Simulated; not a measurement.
# C2H4O3Ti (SMILES C#[C][Ti]([OH])([OH])[OH]): what the fields show

```xyz
10

C     1.3387   -1.7345   -1.5008
C     0.7808   -0.9177   -0.7967
Ti   -0.1658    0.4534    0.3945
O    -0.3652   -0.3177    1.9893
O    -1.6978    0.8285   -0.4231
O     0.8617    1.9075    0.5560
H     1.8331   -2.4497   -2.1187
H    -0.7315   -1.1479    2.2956
H    -2.6257    0.6004   -0.4502
H     0.8547    2.7263    0.0570
```

Geometry: PBE0-D4/def2-TZVP.

Level of theory: RKS PBE0-D4/def2-TZVPP.

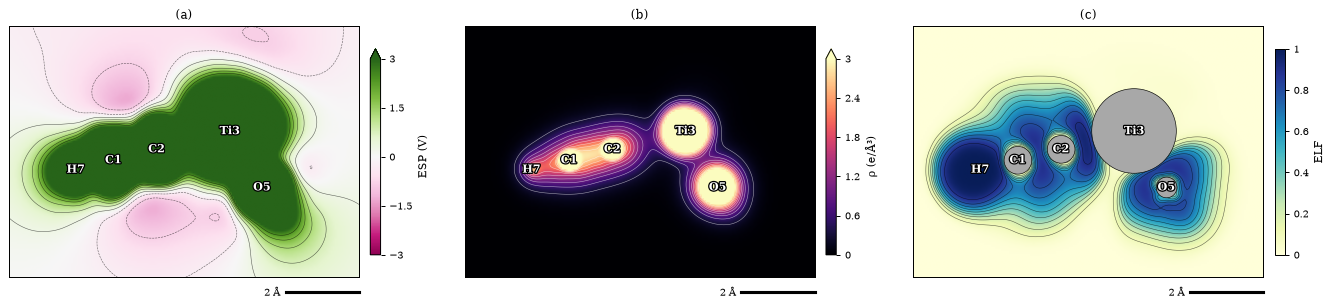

Figure 1. (a) molecular electrostatic potential; (b) total electron density; (c) ELF on the plane of atoms C2, Ti3 and O5. Grey discs cover the atomic cores in the ELF map.

Q: Interpret the plot.

A: Atoms in the plane: C, Ti, O and H.
C–C (1.21 Å): ρ is about 2.8 e/Å³ halfway; the ELF peaks at about 0.85 between the atoms: a multiple bond.
Ti–O (1.78 Å): ρ at the midpoint is about 1.1 e/Å³; the ELF peaks at about 0.85 in the valence shell of O, 0.5 Å from its nucleus, and drops to about 0.25 between the two atoms.
C–Ti (2.05 Å): the density is about 0.73 e/Å³ at the midpoint; the ELF peaks at about 0.95 in the valence shell of C, 0.7 Å from its nucleus, and is about 0.45 at the midpoint.
C–H (1.07 Å): the density is about 2.1 e/Å³ at the midpoint; the ELF climbs to about 1 towards the hydrogen, as it does in any bond to H: an ordinary covalent bond to hydrogen.
In this plane, outside the dense part of the molecule, the potential is most negative (−1.3 V) near C2.

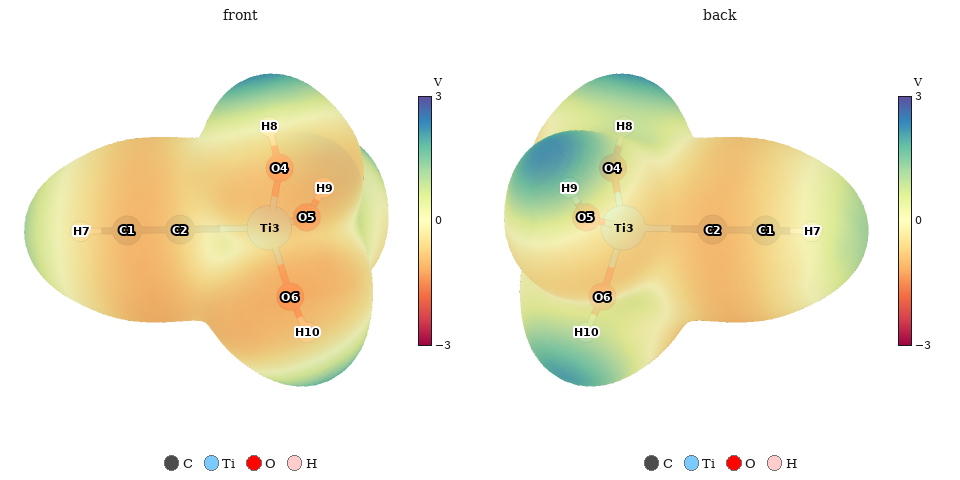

Figure 2. The molecular electrostatic potential painted on the density surface at 0.001 e/bohr³, seen from the front and from behind; the colour scale runs from red (negative) to blue (positive).

Q: Where is the surface potential most negative and most positive?

A: The most negative region (about −1.2 V) lies over O6, the most positive (about +2.3 V) over H9. O6 is a likely acceptor of a hydrogen bond.

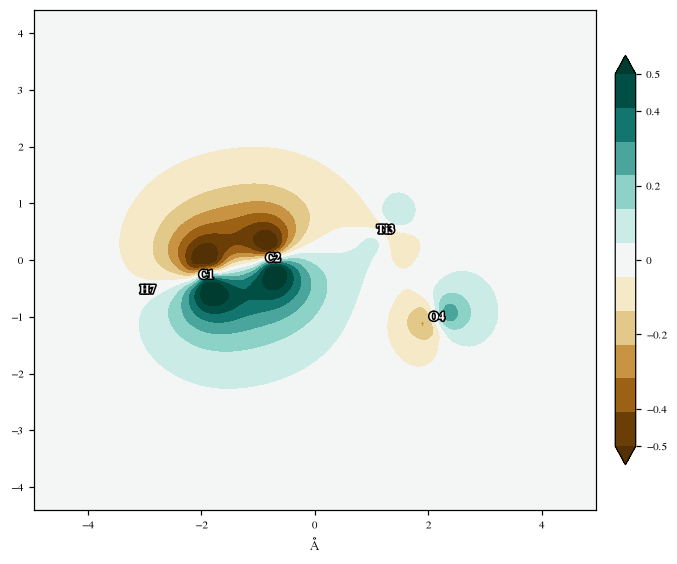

Figure 3. The HOMO−1 on the plane of atoms C2, Ti3 and O4 (values in Å⁻³ᐟ²; the overall sign is arbitrary).

Q: Where does this orbital lie, and at what energy?

A: By Hirshfeld shares it lies mainly on C1 (about 45 %) and C2 (about 45 %); π-bonding across C1–C2. Its energy is −7.81 eV.

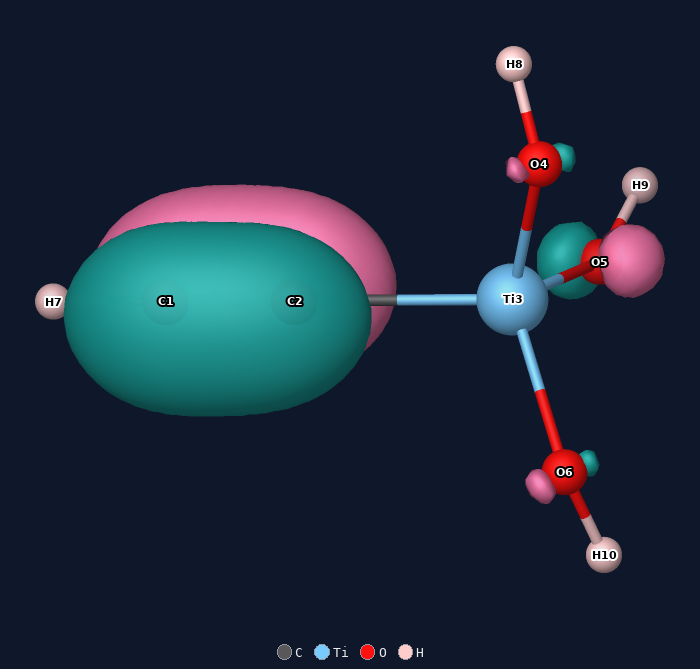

Figure 4. One frontier orbital at ±0.15 Å⁻³ᐟ² (teal and pink are the two phases), seen across its widest extent.

Q: Which orbital is it: HOMO or LUMO?

A: The HOMO, at −7.78 eV. It lies mainly on C1 (about 45 %) and C2 (about 40 %); π-bonding across C1–C2.

Timing: a run of the PBE0-D4/def2-TZVPP single point behind this (10 atoms in its input) needed 2.7 s (wall time) on 8 threads of Arm Neoverse V1. Command: `dft run in.yaml --threads 8 --pin off --events-out ev --progress --plain --max-ram 18278MiB`. The host was shared with other jobs. The program was a development build.
